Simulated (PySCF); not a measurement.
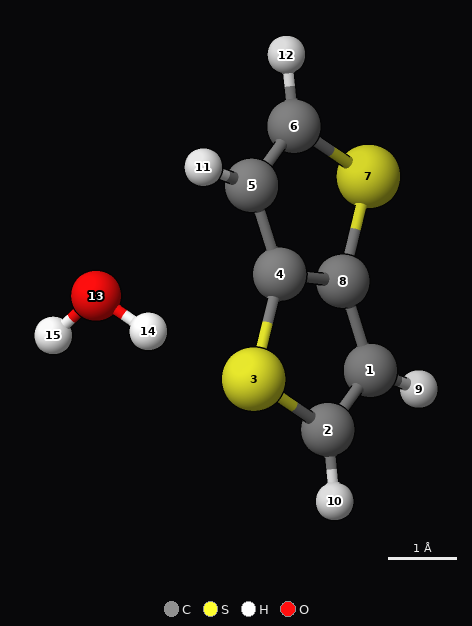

Fig. 1: The input geometry (ball-and-stick view, seen at a tilt; atoms are numbered from 1 in the order of the input).

**Core-level calculation, with input and output: C6H6OS2**

System: C6H6OS2, SMILES c1cc2sccc2s1.O.
Method: delta-SCF UKS SCAN, pcX-2 on the ionised atom, pcseg-1 elsewhere, spin-free X2C (PySCF 2.14.0).

### Input
```
{"job": {"kind": "xps", "holes": 2}, "charge": 0, "multiplicity": 1, "parts": [{"atoms": "0-11", "charge": 0, "multiplicity": 1}, {"atoms": "12-14", "charge": 0, "multiplicity": 1}]}
C      1.646220     0.343313     0.819284
C      2.324201    -0.094377    -0.270461
S      1.295804    -0.615925    -1.563793
C     -0.107630    -0.238307    -0.626813
C     -1.500231    -0.314962    -0.836798
C     -2.175126     0.130693     0.251826
S     -1.149620     0.650174     1.550430
C      0.251740     0.263148     0.617039
H      2.111634     0.703396     1.718088
H      3.385446    -0.145061    -0.411290
H     -1.958145    -0.680442    -1.737465
H     -3.236595     0.192771     0.387881
O     -0.596112    -2.323604    -4.679859
H      0.054322    -2.835534    -4.193798
H     -0.110217    -1.664544    -5.179579
```

The first line tells a small driver script what to run in PySCF; the rest is the geometry in Å.

Machine: 1 CPU thread, shared host.

Launch command:
```bash
OMP_NUM_THREADS=1 python <driver script> task.json out
```

### Log
```
ground state, core basis on atom 2 (S), 206 functions
  cycle   1  E = -1105.75283366  |g| = 7.83e-01
  cycle   2  E = -1105.52251382  |g| = 1.27e+00
  cycle   3  E = -1105.87605933  |g| = 1.67e-01
  cycle   4  E = -1105.88113207  |g| = 1.01e-01
  cycle   5  E = -1105.88378696  |g| = 2.20e-02
  cycle   6  E = -1105.88390167  |g| = 7.34e-03
  cycle   7  E = -1105.88391342  |g| = 2.68e-03
  cycle   8  E = -1105.88391463  |g| = 6.46e-04
  cycle   9  E = -1105.88391876  |g| = 3.68e-04
  E(ground) = -1105.91389441 Eh
hole in S 2p of atom 2
  cycle   1  E = -1099.16424467  |g| = 1.53e+00
  cycle   2  E = -1096.19035245  |g| = 2.24e+00
  cycle   3  E = -1098.89631160  |g| = 1.20e+00
  cycle   4  E = -1099.56537137  |g| = 3.12e-01
  cycle   5  E = -1099.53524984  |g| = 3.65e-01
  cycle   6  E = -1099.61236203  |g| = 8.67e-02
  cycle   7  E = -1099.61505076  |g| = 4.93e-02
  cycle   8  E = -1099.61628003  |g| = 1.87e-02
  cycle   9  E = -1099.61645413  |g| = 4.85e-03
  cycle  10  E = -1099.61646929  |g| = 1.79e-03
  cycle  11  E = -1099.61646984  |g| = 1.55e-03
  cycle  12  E = -1099.61647180  |g| = 4.92e-04
  E(ion) = -1099.65314128 Eh   <S^2> = 0.7542   hole on atom = 1.001   binding energy = 170.364 eV
  2p3/2 = 169.814 eV   2p1/2 = 171.053 eV
ground state, core basis on atom 12 (O), 195 functions
  cycle   1  E = -1105.76236807  |g| = 9.46e-02
  cycle   2  E = -1105.76207335  |g| = 3.93e-02
  cycle   3  E = -1105.76166992  |g| = 5.28e-02
  cycle   4  E = -1105.76250392  |g| = 1.18e-02
  cycle   5  E = -1105.76254602  |g| = 1.48e-03
  cycle   6  E = -1105.76254638  |g| = 5.98e-04
  cycle   7  E = -1105.76254420  |g| = 1.55e-04
  E(ground) = -1105.80484216 Eh
hole in O 1s of atom 12
  cycle   1  E = -1085.15883887  |g| = 2.20e+00
  cycle   2  E = -1080.77391698  |g| = 2.80e+00
  cycle   3  E = -1081.75074394  |g| = 1.80e+00
  cycle   4  E = -1085.78481484  |g| = 6.27e-01
  cycle   5  E = -1082.35202221  |g| = 1.52e+00
  cycle   6  E = -1085.91322415  |g| = 2.08e-01
  cycle   7  E = -1085.91090176  |g| = 1.88e-01
  cycle   8  E = -1085.79658096  |g| = 3.12e-01
  cycle   9  E = -1085.89801662  |g| = 1.71e-01
  cycle  10  E = -1085.79645897  |g| = 3.03e-01
  cycle  11  E = -1085.81355580  |g| = 2.88e-01
  cycle  12  E = -1085.79115703  |g| = 3.00e-01
  cycle  13  E = -1085.79330143  |g| = 2.98e-01
  cycle  14  E = -1085.81157249  |g| = 2.76e-01
  cycle  15  E = -1085.92979309  |g| = 4.25e-02
  cycle  16  E = -1085.93094730  |g| = 2.65e-02
  cycle  17  E = -1085.93118033  |g| = 1.92e-02
  cycle  18  E = -1085.93118954  |g| = 1.90e-02
  cycle  19  E = -1085.93127372  |g| = 1.54e-02
  cycle  20  E = -1085.93133434  |g| = 1.22e-02
  cycle  21  E = -1085.93137895  |g| = 9.14e-03
  cycle  22  E = -1085.93142004  |g| = 5.41e-03
  cycle  23  E = -1085.93143787  |g| = 2.93e-03
  cycle  24  E = -1085.93144415  |g| = 7.82e-04
  cycle  25  E = -1085.93144333  |g| = 3.08e-04
  E(ion) = -1085.97512401 Eh   <S^2> = 0.7615   hole on atom = 1.000   binding energy = 539.594 eV
```

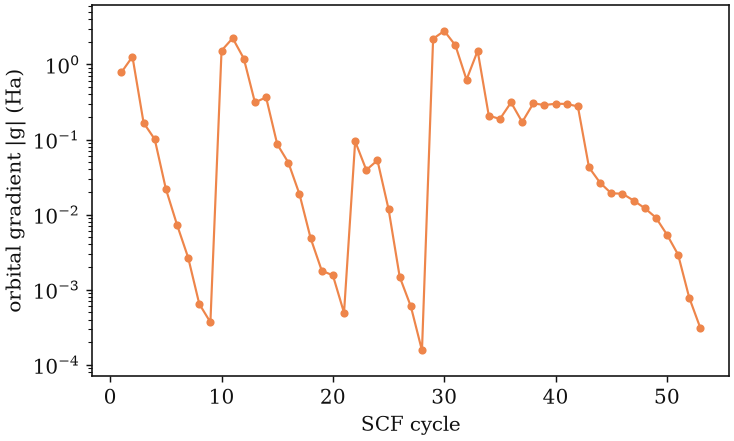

Fig. 2: Convergence of the self-consistent field: orbital gradient |g| against the SCF cycle. All cycles printed in the log are drawn one after another.

### Results in brief

| quantity | value |
| --- | --- |
| outcome | converged |
| wall time | 55 s |
| peak memory | 0.5 GiB |

Hardware: one thread of Intel Xeon 6975P-C. The machine was shared with other jobs.
